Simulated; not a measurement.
The calculation's input:

```
crystal:
  lattice:
    - [4.0381638297, 0.0, 0.0]
    - [-2.0190819148, 3.4971524611, 0.0]
    - [0.0, 0.0, 18.4172773816]
  atoms:
    - { symbol: Al, position: [0.3333333333, 0.6666666667, 0.2816573753] }
    - { symbol: As, position: [0.6666666667, 0.3333333333, 0.244335789] }
    - { symbol: Al, position: [1.3333333333, 0.6666666667, 0.4094186008] }
    - { symbol: As, position: [1.0, 1.0, 0.4467490815] }
basis:
  ecutwfc: 420
kpoints:
  mp_grid: { grid: [9, 9, 1] }
hamiltonian:
  xc: pbe
  pseudopotentials: { kind: paw, paw: { folder: soft_1 } }
  dispersion: d3bj
scf:
  occupations: { method: gaussian, width: 0.05 }
output:
  forces: true
  eigenvalues: true
  write_density: true
  write_potential: true
  elf: true
  volumetric_format: npy
relax:
  adjacent_minimum: "off"
  f_tol: 0.003
  max_steps: 20
  constraints: [{ site: 1 }, { sites: [0, 2, 3], fix: xy }]
efield:
  axis: 3
  dipole_correction: true
  ramp_width: 0.04
```

Launched as:

```sh
dft run input.yaml --threads 1 --pin off --max-ram 3072MiB --backend cpu --events-out ev --progress --plain --runs-dir out
```

The fields are those of the run's last geometry, not of the input's.

A point of a scan over the structure, not its minimum; PAW files of the earlier set (soft_1).

Method: DFT PBE+D3(BJ), scalar-relativistic, plane waves, PAW.

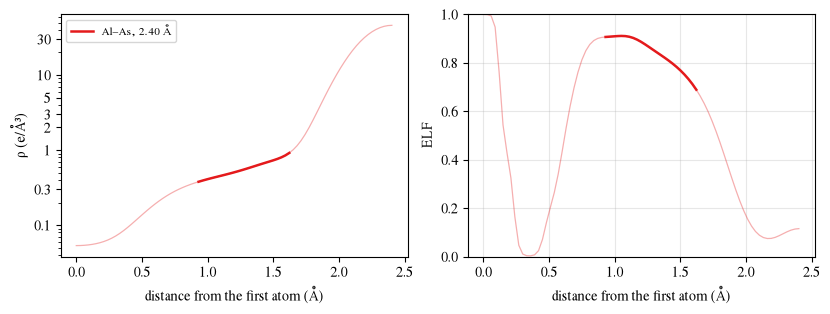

AlAs (slab). Valence electron density and electron localisation function along straight lines between neighbouring atoms. Thin, pale parts lie inside the atomic spheres.

The density is the valence pseudo-density of a PAW calculation; it isn't the true density close to the nuclei.

What kind of bonding do the profiles show?

Answer. Al–As (2.40 Å): ρ is about 0.51 e/Å³ halfway; the ELF peaks at about 0.90 between the atoms; a shared electron pair.

Run time: the PBE+D3(BJ) relaxation behind this (4 atoms in its input) needed 20 s of wall time on one thread of Intel Xeon 6975P-C (Granite Rapids), with a peak memory of 0.47 GiB. The host was shared, and the program was a development build.
